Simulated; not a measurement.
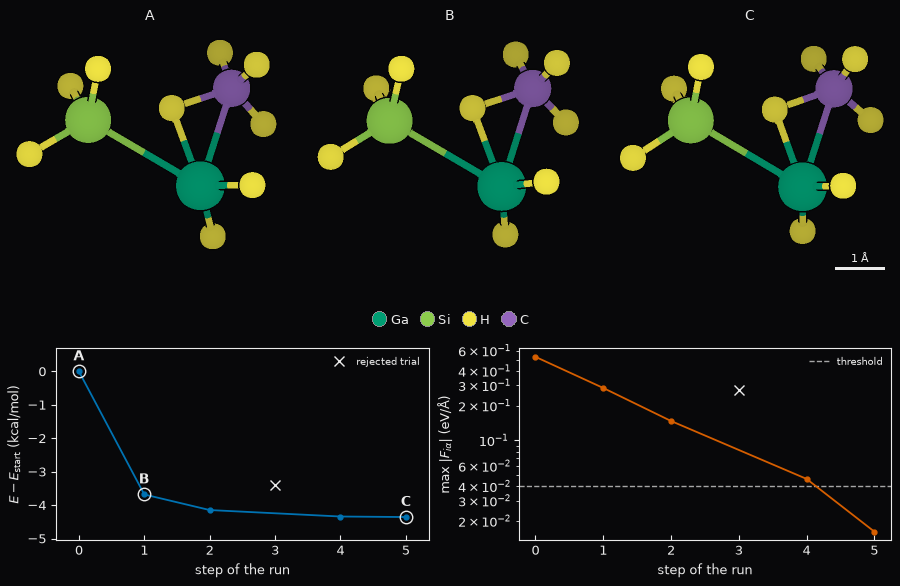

Frames of a constrained relaxation of CH9GaSi, marked on the history of the run. Style: ball-and-stick. Shown at a tilt.

The reaction that was planned forms Ga1–C6, Si2–H5 and breaks Ga1–Si2, H5–C6 (atoms numbered from 1 in input order).

Level of theory: RKS PBE0-D4/def2-SVP. Settings: held fixed: the distance between atoms 1 (Ga) and 6 (C), the distance between atoms 2 (Si) and 5 (H), the distance between atoms 1 (Ga) and 2 (Si), the distance between atoms 5 (H) and 6 (C), counting from 1; force threshold 0.04 eV/Å; at most 150 steps.

### What happens along the run?

The largest move after the best rigid fit is that of an H atom, 0.28 Å. By element the largest moves are H 0.28 Å, Si 0.06 Å, Ga 0.05 Å, C 0.05 Å. Among the contacts that change: H–Si 1.468 → 1.500 Å, Ga–H 1.776 → 1.750 Å, Ga–H 1.566 → 1.554 Å, C–H 1.091 → 1.096 Å. Bond angles that change, for instance: H–Ga–H 114.3° → 133.0°, Ga–C–H 143.6° → 131.6°, Si–Ga–H 123.0° → 112.6°. The energy falls by 4.36 kcal/mol in 4 accepted moves (5 points after the start). The largest force component left free by the constraints goes from 0.53 to 0.016 eV/Å. The line search rejected the trial step at point 3 of the run, counted from 0. Cost: 12 s on 4 threads of Arm Neoverse V1 (shared host). From step 0 to 1: H atoms move most (0.20 Å), energy −3.68 kcal/mol. From step 1 to 5: H atoms move most (0.11 Å), energy −0.67 kcal/mol.

| step | E − E(0), kcal/mol | largest force component, eV/Å | note |
| --- | --- | --- | --- |
| 0 | 0.00 | 0.5308 |  |
| 1 | -3.68 | 0.2850 |  |
| 2 | -4.15 | 0.1474 |  |
| 3 | -3.39 | 0.2741 | rejected |
| 4 | -4.34 | 0.0464 |  |
| 5 | -4.36 | 0.0162 |  |
